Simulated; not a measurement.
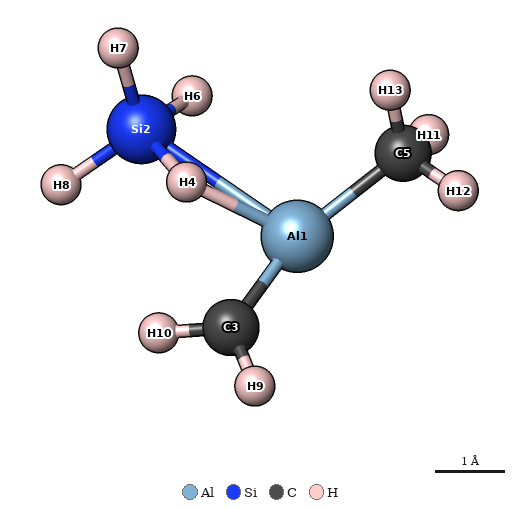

This is the input geometry for a relaxation of C$_{2}$H$_{9}$AlSi (started from a transition state, displaced along its imaginary mode). Style: ball-and-stick. Shown at a tilt.

All numbers below come from RKS PBE0-D4/def2-TZVP.

The input:
```yaml
crystal:
  periodic: [false, false, false]
  atoms:
    - {symbol: Al, position_ang: [-0.750927, -0.253548, -0.403137]}
    - {symbol: Si, position_ang: [1.204753, 0.321336, 1.563456]}
    - {symbol: C, position_ang: [-0.681336, -2.043221, -0.153596]}
    - {symbol: H, position_ang: [0.877416, -0.529633, 0.396995]}
    - {symbol: C, position_ang: [-0.830570, 1.289705, -1.603451]}
    - {symbol: H, position_ang: [0.485202, 1.614648, 1.862865]}
    - {symbol: H, position_ang: [2.573636, 0.664473, 1.143297]}
    - {symbol: H, position_ang: [1.144657, -0.573709, 2.733381]}
    - {symbol: H, position_ang: [-1.140092, -2.834859, -0.742171]}
    - {symbol: H, position_ang: [-0.294996, -2.379889, 0.819498]}
    - {symbol: H, position_ang: [-1.363353, 2.150330, -1.191056]}
    - {symbol: H, position_ang: [-1.381558, 0.954525, -2.489879]}
    - {symbol: H, position_ang: [0.157369, 1.619742, -1.935904]}
basis:
  gaussian: {orbitals: def2-TZVP}
hamiltonian: {xc: pbe0, dispersion: d4}
relax: {f_tol: 0.005, max_steps: 200}
```

Run as
```bash
dft run in.yaml --threads 4 --pin off --events-out ev --progress --plain --max-ram 9574MiB
```

Predict the outcome.

The atom that moves furthest after the best rigid fit is H4 (2.56 Å). By element the largest moves are H 2.56 Å, Al 1.31 Å, C 1.29 Å, Si 0.90 Å. Near-neighbour distances that change, for instance: Si2–H4 1.481 → 4.178 Å, Si2–C3 3.478 → 1.864 Å, Al1–Si2 2.832 → 3.190 Å, Al1–H4 1.835 → 1.592 Å. New bonds form, among them: Si2–C3 (3.48 → 1.86 Å). Bonds break, among them: Si2–H4 (1.48 → 4.18 Å). Bond angles that change, for instance: C3–Al1–H4 75.9° → 118.8°, C3–Al1–C5 150.1° → 120.9°, Al1–C3–H9 129.0° → 109.4°. After 82 accepted moves (88 points after the start) the energy has fallen by 285.7 kJ/mol. The largest force component goes from 1 to 0.0044 eV/Å. The line search rejected the trial steps at points 7, 45, 53, 61, 63, 81 of the run, counted from 0. The forces were under the threshold at step 79 (counted from 0), but the run went on from there. Cost: 6.8 min on 4 threads of Arm Neoverse N1, with other jobs on the host.

History of the run:

```
step  E − E(0), kJ/mol  largest force component, eV/Å      note
   0              0.00                         1.0321          
   1            -12.92                         0.6324          
   2            -18.41                         0.6082          
   3            -26.30                         0.2054          
   4            -29.55                         0.1529          
   5            -31.96                         0.2261          
   6            -32.84                         0.4362          
   7            -32.37                         0.7037  rejected
   8            -33.92                         0.1772          
   9            -35.15                         0.1425          
  10            -36.45                         0.1919          
  14            -38.12                         0.0533          
  18            -48.24                         0.4658          
  22           -193.91                         0.9121          
  26           -276.99                         0.3099          
  31           -284.02                         0.0735          
  35           -285.04                         0.0873          
  39           -285.44                         0.0056          
  43           -285.54                         0.0135          
  47           -285.57                         0.0089          
  51           -285.59                         0.0160          
  55           -285.60                         0.0596          
  59           -285.64                         0.0204          
  63           -285.64                         0.1037  rejected
  67           -285.68                         0.0201          
  72           -285.71                         0.0136          
  76           -285.72                         0.0096          
  80           -285.73                         0.0038          
  84           -285.73                         0.0063          
  88           -285.73                         0.0044
```

Final geometry:

```xyz
13

Al    0.3032   -0.2273   -1.1884
Si    0.6330   -0.2313    1.9842
C     0.0091   -1.1677    0.4986
H     1.5717   -0.6128   -2.0690
C    -0.9198    1.1707   -1.7832
H    -0.0616    1.0831    2.0940
H     2.0911    0.0499    1.8499
H     0.4306   -0.9616    3.2664
H    -1.0656   -1.3324    0.6417
H     0.5038   -2.1447    0.4757
H    -0.3764    2.0867   -2.0365
H    -1.6768    1.4228   -1.0366
H    -1.4423    0.8644   -2.6964
```

After the run, drawn alike:

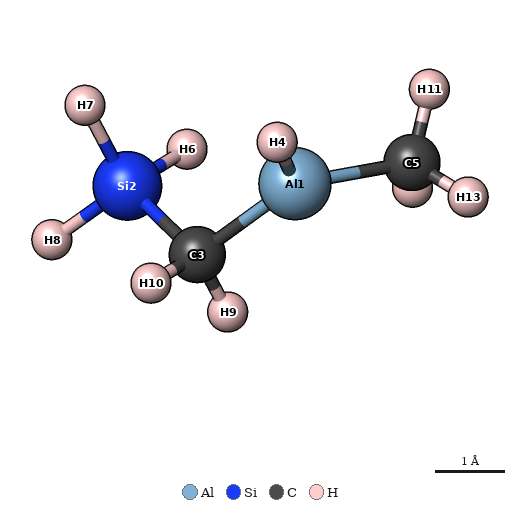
